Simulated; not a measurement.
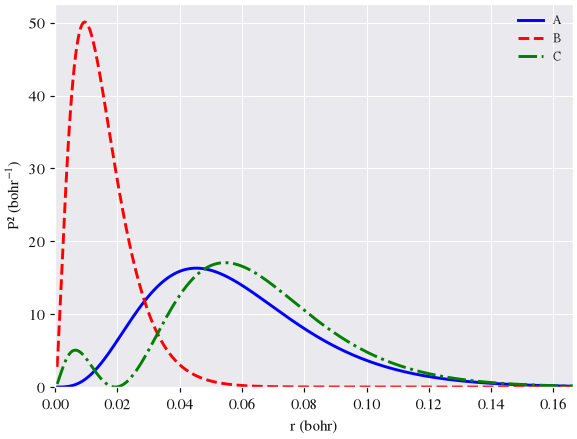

The Po⁷⁶⁺ ion; electrons: [He] 2s2 2p4 (high spin). Computed with the in-house radial solver: scalar-relativistic Kohn-Sham, PBEsol, spin-polarised, spherical densities, finite nucleus.

The plot shows the radial probability densities P² of 2s up, 2p up and 1s up.

> Which curve belongs to which orbital?

A is 2p up; B is 1s up; C is 2s up. 1s up: outer maximum at 0.00948 bohr, ⟨r⟩ = 0.0155 bohr, 0 nodes, eigenvalue −101.5 keV; 2p up: outer maximum at 0.0453 bohr, ⟨r⟩ = 0.0579 bohr, 0 nodes, eigenvalue −22.03 keV; 2s up: outer maximum at 0.0545 bohr, ⟨r⟩ = 0.0639 bohr, 1 node, eigenvalue −24.40 keV.

Run time: the run behind this took 0.08 s of wall time on one thread (processor not recorded).
